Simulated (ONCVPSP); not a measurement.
Pseudopotential generation for Hg

System: mercury (Hg, Z = 80), core [Kr] 4d10 4f14, reference valence 5s2 5p6 5d10 6s1 6p1, valence charge 20.
Method: ONCV potential, BLYP, fully relativistic, made with ONCVPSP 4.0.1.

### Input file
```
# ATOM AND REFERENCE CONFIGURATION
# atsym  z   nc   nv     iexc    psfile
  Hg 80.00   10    5  -106131      upf
#
#   n    l    f
    1    0    2.00
    2    0    2.00
    2    1    6.00
    3    0    2.00
    3    1    6.00
    3    2   10.00
    4    0    2.00
    4    1    6.00
    4    2   10.00
    4    3   14.00
    5    0    2.00
    5    1    6.00
    5    2   10.00
    6    0    1.00
    6    1    1.00
#
# PSEUDOPOTENTIAL AND OPTIMIZATION
# lmax
    2
#
#   l,   rc,      ep,       ncon, nbas, qcut
    0    1.30    0.00    4    7   11.10
    1    2.05    0.00    5    9    6.90
    2    1.75    0.00    4    8   10.80
#
# LOCAL POTENTIAL
# lloc, lpopt,  rc(5),   dvloc0
    4    5    1.20    0.00
#
# VANDERBILT-KLEINMAN-BYLANDER PROJECTORs
# l, nproj, debl
    0    2    3.90
    1    2    1.70
    2    2    2.30
#
# MODEL CORE CHARGE
# icmod, fcfact, rcfact
    2    0.25    1.05
#
# LOG DERIVATIVE ANALYSIS
# epsh1, epsh2, depsh
   -6.00    5.00    0.04
#
# OUTPUT GRID
# rlmax, drl
    6.00    0.01
#
# TEST CONFIGURATIONS
# ncnf
    4
# nvcnf
#   n    l    f
    5
    5    0    2.00
    5    1    6.00
    5    2   10.00
    6    0    2.00
    6    1    0.00
#
    5
    5    0    2.00
    5    1    6.00
    5    2   10.00
    6    0    1.00
    6    1    0.00
#
    5
    5    0    2.00
    5    1    6.00
    5    2   10.00
    6    0    0.00
    6    1    0.00
#
    5
    5    0    2.00
    5    1    6.00
    5    2    9.00
    6    0    0.00
    6    1    0.00
#
```

Hardware: 1 CPU thread, shared host.

Command:
```bash
oncvpspr.x < Hg.dat > Hg.out
```

### Output (extracts)
```
ONCVPSP  (Optimized Norm-Conservinng Vanderbilt PSeudopotential)
relativistic version 4.0.1

#   n    l    f        energy (Ha)
    1    0    2.00    -3.0523317D+03
    2    0    2.00    -5.4058013D+02
    2    1    6.00    -4.4697718D+02    -5.1858847D+02
    3    0    2.00    -1.2831505D+02
    3    1    6.00    -1.0256701D+02    -1.1842858D+02
    3    2   10.00    -8.2833304D+01    -8.6231274D+01
    4    0    2.00    -2.8260640D+01
    4    1    6.00    -2.0194354D+01    -2.4025773D+01
    4    2   10.00    -1.2568495D+01    -1.3282492D+01
    4    3   14.00    -3.5192376D+00    -3.6733273D+00
    5    0    2.00    -4.4099779D+00
    5    1    6.00    -2.3389549D+00    -3.0126822D+00
    5    2   10.00    -4.0740851D-01    -4.7574386D-01
    6    0    1.00    -3.0630769D-01
    6    1    1.00    -6.8319146D-02    -9.8393861D-02

Reference configufation results
  iterations    31
  all-electron total energy (Ha)   -1.96629841D+04

Begin loop to  construct optimized pseudo wave functions
and semi-local pseudopoentials for all angular momenta

Calculating optimized projector #   1

 for l=   0

    Fraction of norm inside rc  0.905316
    Optimizing pswf for qcut=  11.08 a_B^-1,  ecut=  61.43 Ha
    Residual kinetic energy error=  4.91D-07 Ha
 ERROR pspot:  first pseudo wave function has node,          program will stop
 ERROR pspot: try changing psp parameters for this l
```

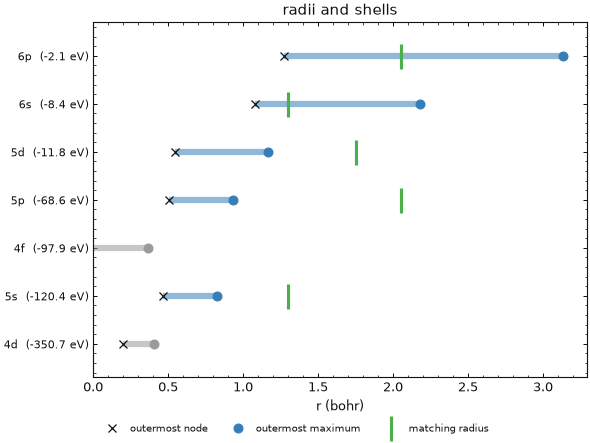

*Outer shells of the all-electron reference atom: each bar runs from the outermost node (or the nucleus) to the outermost maximum of u(r); the tick is the radius chosen for the pseudo-wave. Shells without a tick have no pseudo-wave of their own. Levels, nodes and maxima are from ld1.x, scalar-relativistic.*

- Radii against the shells: 5s: 1.30 bohr, outside the maximum; 5p: 2.05 bohr, outside the maximum; 5d: 1.75 bohr, outside the maximum; 6s: 1.30 bohr, between node and maximum; 6p: 2.05 bohr, between node and maximum.

### What the run reported

| quantity | value |
| --- | --- |
| outcome | ended with an error |

### Diagnosis

The generator stopped with the message “ERROR pspot: first pseudo wave function has node, program will stop”. In words: the optimised pseudo-wave of the first projector has a node, so the radial equation cannot be inverted for a potential. It was at work on the s channel when it stopped.

The ONCVPSP run behind this lasted 0.28 s of wall time on one thread (processor not recorded).
